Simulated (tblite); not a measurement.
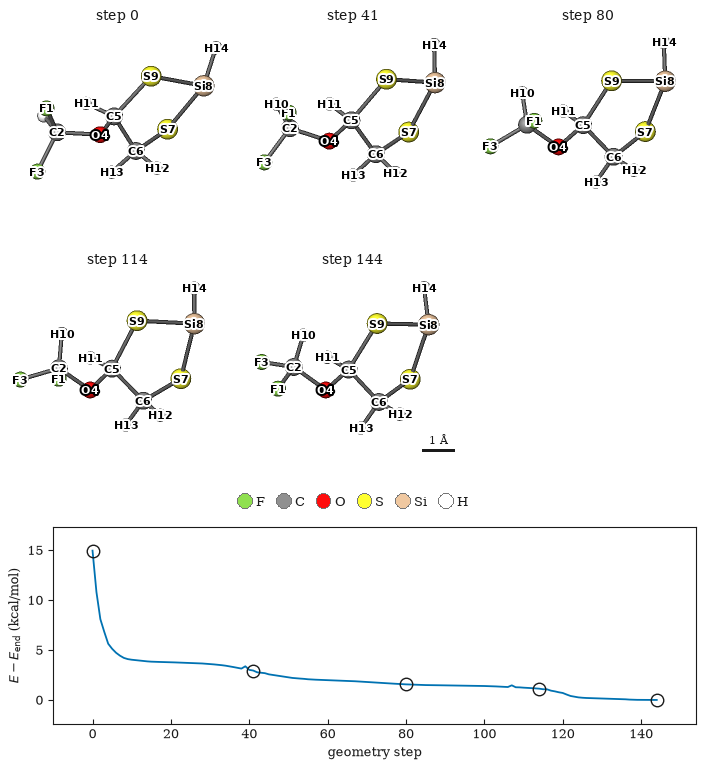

Frames of a relaxation of C$_{3}$H$_{5}$F$_{2}$OS$_{2}$Si (multiplicity 2), marked on the history of the run. Style: ball-and-stick. Shown at a tilt.

Theory: tblite 0.8.0, GFN2-xTB geometry optimisation, gas phase. 

### Describe the path.

Over 144 geometry steps the energy falls by 14.9 kcal/mol. The atom that moves furthest after the best rigid fit is F3 (1.93 Å). By element the largest moves are F 1.93 Å, H 1.69 Å, O 0.54 Å, Si 0.36 Å, C 0.34 Å, S 0.32 Å. Some distances before and after: C5–C6 1.477 → 1.517 Å, F1–C2 1.371 → 1.333 Å, C6–H13 1.126 → 1.089 Å, C5–S9 1.808 → 1.842 Å. Bond angles that change, for instance: O4–C2–H10 106.8° → 114.2°, S7–Si8–S9 92.7° → 99.6°, S9–C5–H11 113.4° → 106.5°. Among other motions, torsion angles change about O4–C5 by about 55°, C2–O4 by about 50°. Cost: 1.3 s on 1 thread of Arm Neoverse V1, with other jobs on the host. From step 0 to 41: H14 moves most (0.55 Å), energy −12.0 kcal/mol. From step 41 to 80: F and H atoms move most (0.57 Å), energy −1.39 kcal/mol. From step 80 to 114: H10 moves most (0.49 Å), energy −0.43 kcal/mol. From step 114 to 144: F3 moves most (0.66 Å), energy −1.13 kcal/mol.
